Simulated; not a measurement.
# Relaxation around Cs on the B site in BN

Cs on the B site in BN, a crystal with space group P6₃mc: charge state +1, in a supercell of 128 atoms whose total spin moment was set to 3 μB. The atoms were relaxed with r²SCAN.

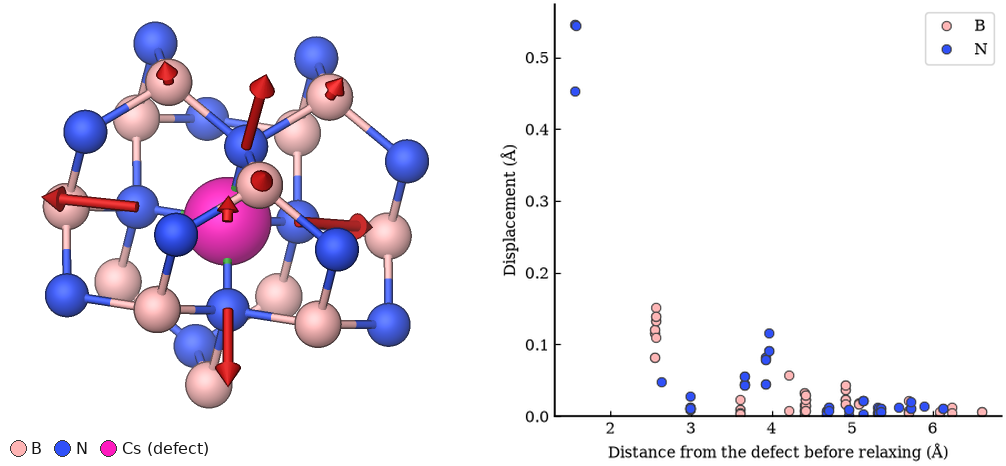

Left: the surroundings of the defect before relaxing, with arrows 3 times as long as the displacements. Right: how far each other atom moves.

The nearest neighbours of the Cs atom are four N. Their distance from it grows from 1.56 to 2.09 Å on average. They don't all do so alike: afterwards they lie between 2.04 and 2.15 Å away. Cs itself leaves the site's centre by 0.14 Å. The largest displacement of another atom is 0.55 Å; beyond 4.9 Å, half the shortest distance between a defect and its periodic image, no atom moves by more than 0.05 Å.

Cost of the run (relaxation of atoms, r2SCAN, spin-polarised, CsB63N64, 128 atoms, charge +1, k-mesh 1×1×1, cutoff 500 eV): 8.1 min of wall time on 4 threads of Arm Neoverse V2, shared host.
